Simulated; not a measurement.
# Calculations on C$_{4}$H$_{9}$N

Part 1: Relaxation

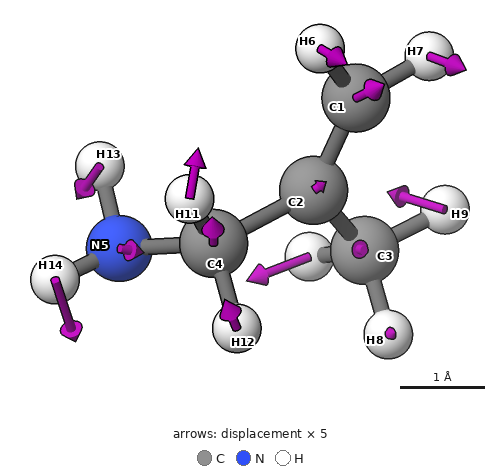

A relaxation of C₄H₉N. The starting structure is drawn; purple arrows show the displacements, magnified 5 times. The two geometries are superimposed by the best rigid fit.

A ball-and-stick model, seen from a free direction.

The run was meant to prepare an end point of a later path (inversion) calculation, from a guessed geometry; whether the relaxed structure still is that end point isn't judged here.

Computed with RKS PBE0-D4/def2-SVP. (no spin polarisation; force threshold 0.015 eV/Å; at most 40 steps)

Describe the change and its energy.

The largest move after the best rigid fit is that of an H atom, 0.22 Å. Largest moves by element: H 0.22 Å, C 0.11 Å, N 0.08 Å. Among the contacts that change: C–H 1.148 → 1.094 Å, C–C 1.286 → 1.338 Å, C–H 1.156 → 1.110 Å, C–C 1.470 → 1.508 Å. Bond angles that change, for instance: H–C–H 111.9° → 117.2°, N–C–H 109.5° → 114.8°, C–C–N 116.0° → 111.1°. After 9 accepted moves (11 points after the start) the energy has fallen by 0.453 eV. Largest force component: 4.3 eV/Å at the start, 0.0072 eV/Å at the end. The line search rejected the trial steps at points 3, 10 of the run, counted from 0. Cost: 45 s on 2 threads of Intel(R) Xeon(R) CPU @ 2.80GHz (Skylake/Cascade Lake) (shared host), peak memory 0.28 GiB.

Part 2: Relaxation

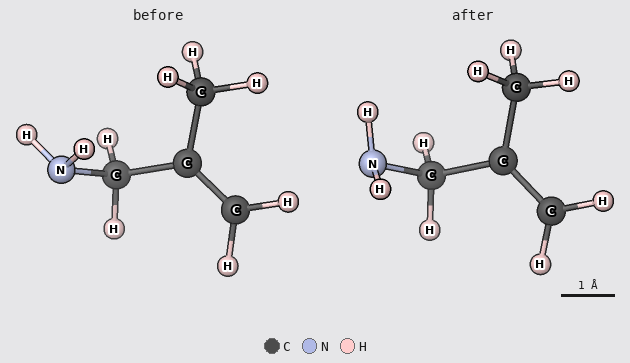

The structure of C$_{4}$H$_{9}$N before (left) and after (right) a relaxation, at one scale.

A ball-and-stick model, seen at a tilt.

The run was meant to prepare an end point of a later path (inversion) calculation, from a guessed geometry; whether the relaxed structure still is that end point isn't judged here.

Level of theory: RKS PBE0-D4/def2-SVP.

The input:
```yaml
crystal:
  periodic: [false, false, false]
  atoms:
    - { symbol: C, position_ang: [-0.6521, 1.5148, 0.489] }
    - { symbol: C, position_ang: [-0.139, 0.3414, 0.377] }
    - { symbol: C, position_ang: [1.0258, -0.0338, 1.1971] }
    - { symbol: C, position_ang: [-0.6043, -0.7043, -0.5459] }
    - { symbol: "N", position_ang: [0.2937, -1.0565, -1.592] }
    - { symbol: H, position_ang: [-1.5681, 1.8506, -0.1162] }
    - { symbol: H, position_ang: [-0.2802, 2.3167, 1.1554] }
    - { symbol: H, position_ang: [0.8761, -0.91, 1.8] }
    - { symbol: H, position_ang: [1.3478, 0.7795, 1.9472] }
    - { symbol: H, position_ang: [1.9272, -0.244, 0.5995] }
    - { symbol: H, position_ang: [-1.6184, -0.3845, -0.9985] }
    - { symbol: H, position_ang: [-0.9008, -1.6049, 0.054] }
    - { symbol: H, position_ang: [1.19001, -0.59137, -1.35151] }
    - { symbol: H, position_ang: [0.46248, -2.03718, -1.56031] }
basis:
  gaussian: { orbitals: def2-SVP }
hamiltonian:
  xc: pbe0
  dispersion: d4
relax:
  f_tol: 0.015
  max_steps: 40
```

Launched with:
```bash
dft run input.yaml --threads 2 --pin off --max-ram 3072MiB --backend cpu --events-out ev --progress --plain --runs-dir out
```

### What changed between the two?

Over 10 accepted moves (13 points after the start) the energy falls by 54.9 kJ/mol. Largest force component: 4.3 eV/Å at the start, 0.0045 eV/Å at the end. The line search rejected the trial steps at points 8, 10, 12 of the run, counted from 0. H13 moves most after the best rigid fit: 0.85 Å. By element the largest moves are H 0.85 Å, N 0.18 Å, C 0.09 Å. Near-neighbour distances that change, for instance: C1–H6 1.148 → 1.094 Å, C3–H9 1.152 → 1.099 Å, C4–H11 1.156 → 1.102 Å, C1–C2 1.286 → 1.338 Å. Bond angles that change, for instance: H6–C1–H7 111.9° → 117.1°, C4–N5–H13 105.3° → 110.2°, H11–C4–H12 101.5° → 105.9°. Among other motions, groups turn about C4–N5 by about 60°. The run took 46 s on 2 threads of Intel(R) Xeon(R) CPU @ 2.80GHz (Skylake/Cascade Lake), on a shared host, peak memory 0.28 GiB.

Part 3: Path

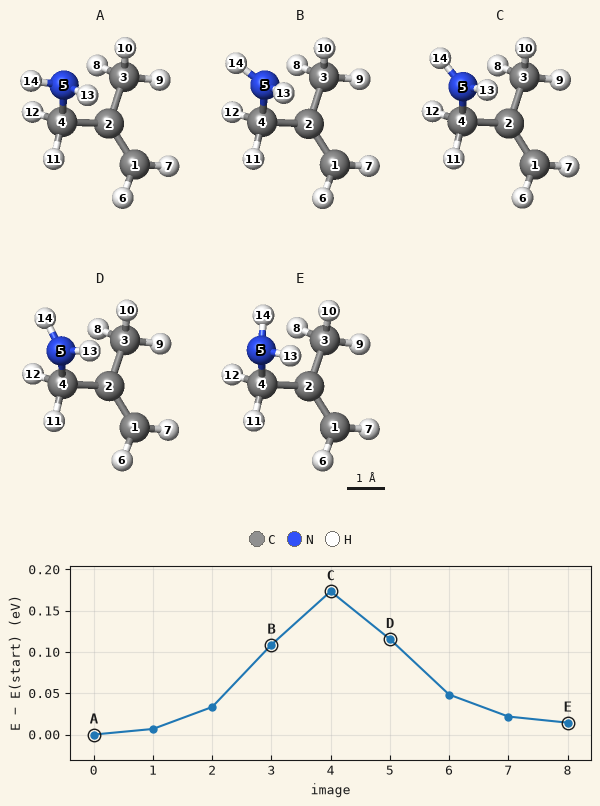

A search for the minimum-energy path of C₄H₉N by the nudged elastic band. Images are numbered from 0 (start) to 8 (end). Frames A to E are images 0, 3, 4, 5, 8. The picture is a ball-and-stick view, seen from a free direction.

Computed with RKS PBE0-D4/def2-SVP. Settings: 7 movable images; climbing image; force threshold 0.05 eV/Å; iteration limit 60; starting path through a guess of the saddle point.

What happens along the path, and what is the barrier?

Answer. The energy climbs by 0.173 eV to image 4 and then falls by 0.159 eV, so the end point sits at +0.014 eV. The motion is an umbrella inversion at N5. No bond forms or breaks between the ends. Bond angles that change up to the highest image, for instance: H13–N5–H14 106.8° → 118.1°, C4–N5–H14 110.8° → 121.8°. The band is converged. At the top, the vibrational analysis gives one imaginary mode (620i cm⁻¹), as a transition state must have.

The run took 2.8 min on 2 threads of Intel(R) Xeon(R) CPU @ 2.80GHz (Skylake/Cascade Lake), on a shared host, peak memory 0.28 GiB.
